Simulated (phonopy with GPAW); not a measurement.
# Atomic motion in the optical modes of MoTe₂

A single layer of MoTe₂ with a hexagonal cell, 3.7 Å from its lowest to its highest nuclei. The arrows show how the atoms move in three of the vibrations at the zone centre; half a period later all arrows turn round. Modes computed with LDA in GPAW and phonopy from the forces in 1 × 1 × 1 supercells with displaced atoms (12 × 12 × 1 k-points for the unit cell).

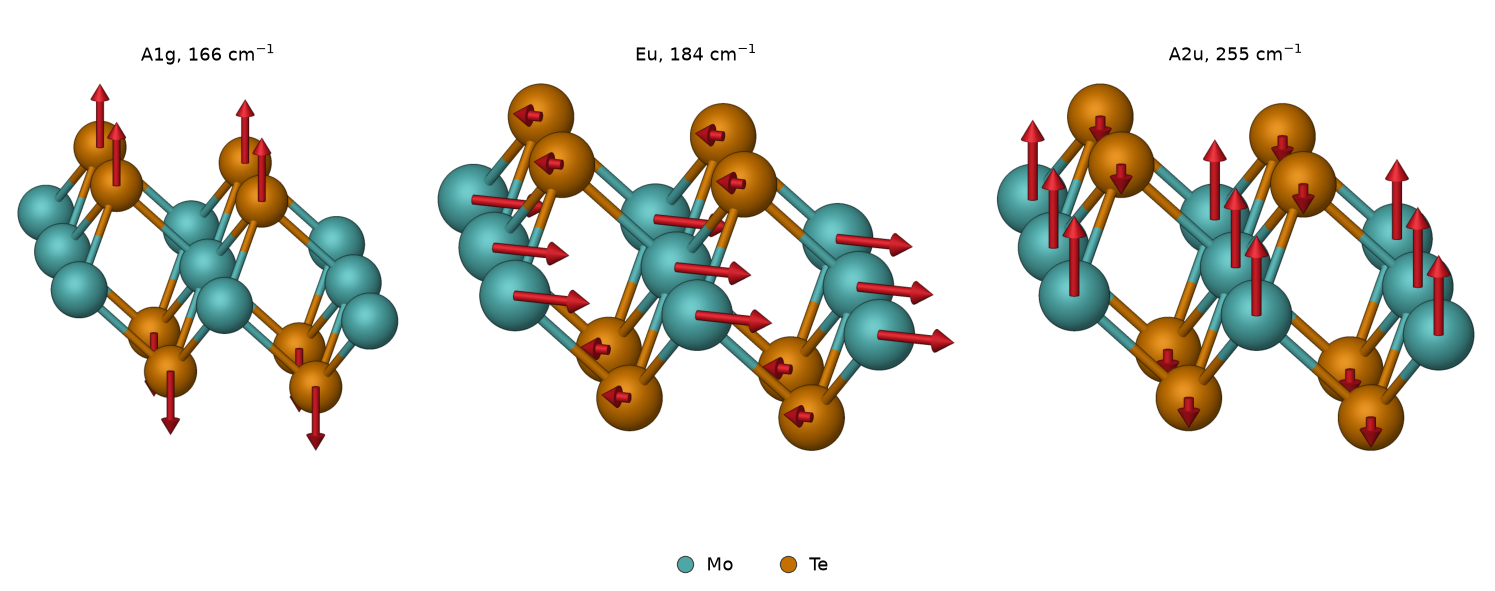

The A1g mode at 166 cm⁻¹: the Mo atom stays at rest and the Te atoms move. The Eu mode at 184 cm⁻¹ is twofold, so the motion can also point elsewhere; in it Mo has 73 % of the kinetic energy. The A2u mode at 255 cm⁻¹: Mo has 73 % of the kinetic energy.

Run time: 3.6 min on 2 MPI ranks of Arm Neoverse V2, shared host (GPAW, forces on displaced supercells, LDA, Te2Mo, 3 atoms, k-mesh 12×12×1, supercell 1×1×1).
